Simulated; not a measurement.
System: HCN···HCN (SMILES C#N.C#N).

Input file:

```
crystal:
  periodic: [false, false, false]
  atoms:
    - {symbol: C, position_ang: [-0.022228, -0.093388, -2.172960]}
    - {symbol: N, position_ang: [-0.033038, -0.138864, -3.318358]}
    - {symbol: H, position_ang: [-0.011886, -0.049896, -1.097435]}
    - {symbol: C, position_ang: [0.022647, 0.095155, 2.221068]}
    - {symbol: N, position_ang: [0.010225, 0.043013, 1.078536]}
    - {symbol: H, position_ang: [0.034279, 0.143981, 3.289249]}
basis:
  gaussian: {orbitals: "def2-TZVPPD.json"}
hamiltonian: {xc: pbe0, dispersion: d4}
output: {orbitals: {seedname: orbitals}}
```

Command:

```sh
dft run in.yaml --threads 2 --pin off --events-out ev --progress --plain --max-ram 5222MiB
```

Geometry: PBE0-D4/def2-TZVP.

All numbers below come from RKS PBE0-D4/def2-TZVPPD.

**Predict the electron density and electron localisation function between the atoms.**

N5···H3 (2.18 Å): the density falls to about 0.11 e/Å³ on the way; the ELF dips to about 0.05 between them.
C–N (1.14 Å): ρ at the midpoint is about 3.8 e/Å³; the ELF peaks at about 0.85 between the atoms (a short, multiple covalent bond).
C–H (1.07 Å): ρ at the midpoint is about 2.2 e/Å³; the ELF climbs to about 1 towards the hydrogen, as it does in any bond to H (a covalent bond by its length).

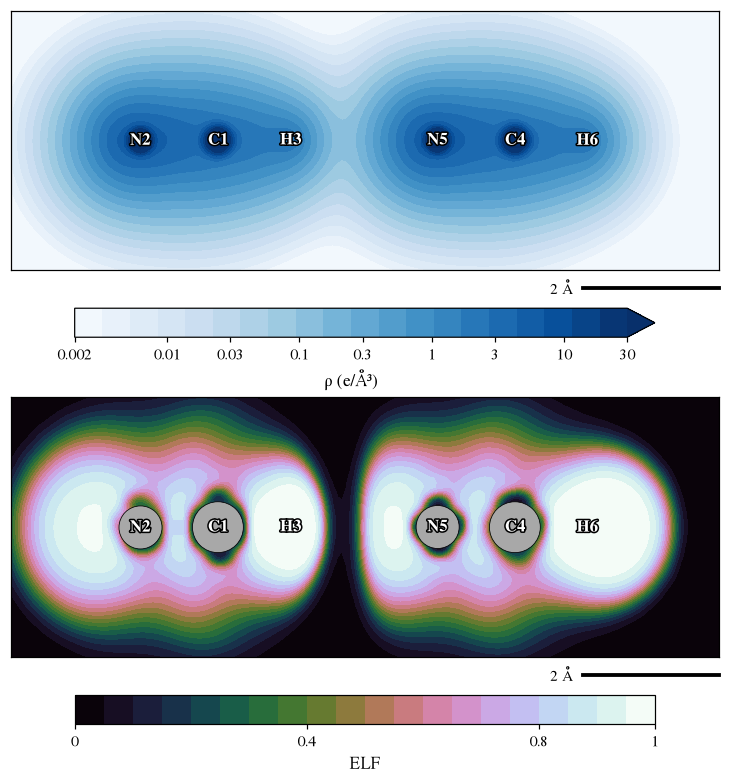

Computed electron density and electron localisation function on a plane that holds the molecular axis, in this order. Grey discs cover the atomic cores in the ELF map. 

Timing: the PBE0-D4/def2-TZVPPD run behind this (6 atoms in its input) needed 2.7 s of wall time on 2 threads of Intel Xeon Platinum 8259CL. The host was shared with other jobs. The program was a development build.
